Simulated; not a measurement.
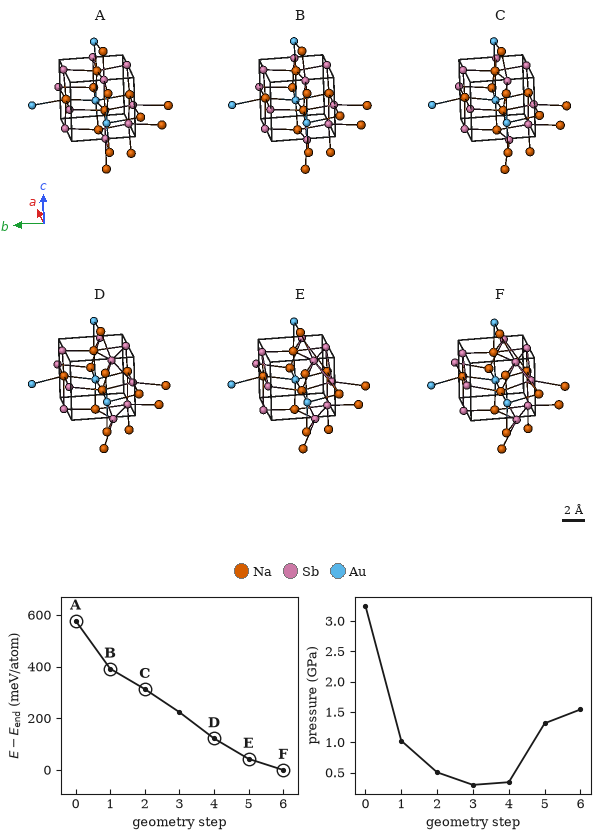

Frames of a relaxation of solid Na$_{3}$Sb$_{3}$Au (a generated structure, set up in P1) (coarse preliminary run), marked on the history of the run. Style: ball-and-stick. Shown: the cell of the calculation, from a free direction.

These are results of DFT PBE, scalar-relativistic, plane waves, PAW, not measurements. Settings: plane-wave cutoff 420 eV; k-point mesh 4 × 4 × 4; occupations gaussian; smearing width 0.2 eV; no spin polarisation; cell and atoms relaxed; force threshold 0.025 eV/Å; at most 60 steps.

Describe the path.

The run was cut off at its time limit before the relaxation converged, so the last structure is only a point on the way. After 6 geometry steps the energy has fallen by 578 meV per atom. The largest force component goes from 3 to 0.63 eV/Å. Pressure: 3.25 GPa at the start and 1.54 GPa at the end. A Sb atom moves most relative to the cell: 1.09 Å roughly along [−1 −3 −1]. Largest moves by element: Sb 1.09 Å, Na 0.61 Å, Au 0.11 Å. Cell: a 5.781 → 5.945 Å (+2.8 %), b 6.004 → 6.068 Å (+1.1 %), c 5.938 → 5.822 Å (−2.0 %), α 88.5° → 89.4°, β 91.1° → 92.0°, γ 90.8° → 90.1°. Volume +1.9 %. Near-neighbour distances that change, for instance: Na–Sb 5.002 → 3.731 Å, Sb–Sb 3.997 → 2.869 Å, Sb–Sb 3.804 → 2.754 Å, Na–Sb 2.439 → 3.336 Å. New bonds form: Sb–Sb (3.80 → 2.75 Å). Bond angles that change, for instance: Sb–Na–Sb 179.6° → 127.3°, Na–Sb–Na 179.6° → 127.3°, Na–Sb–Na 170.5° → 125.7°. The space group stays P1 (No. 1). From step 0 to 1: Na and Sb atoms move most (0.19 Å), volume +0.5 %, energy −186 meV per atom. From step 1 to 2: a Sb atom moves most (0.20 Å), volume +0.1 %, energy −78.7 meV per atom. From step 2 to 4: a Sb atom moves most (0.39 Å), energy −191 meV per atom. From step 4 to 5: a Sb atom moves most (0.20 Å), volume +0.4 %, energy −79.2 meV per atom. From step 5 to 6: a Sb atom moves most (0.19 Å), volume +1.0 %, energy −43.0 meV per atom.

Timing: the PBE cell relaxation behind this (7 atoms in its input) was stopped at its time limit after 5 min of wall time on one thread of Intel Xeon Platinum 8259CL (Skylake/Cascade Lake), with a peak memory of 0.66 GiB. The command was `dft run input.yaml --threads 1 --pin off --max-ram 2048MiB --backend cpu --events-out ev --progress --plain --runs-dir out`. The host was shared with other jobs. The program was a development build.
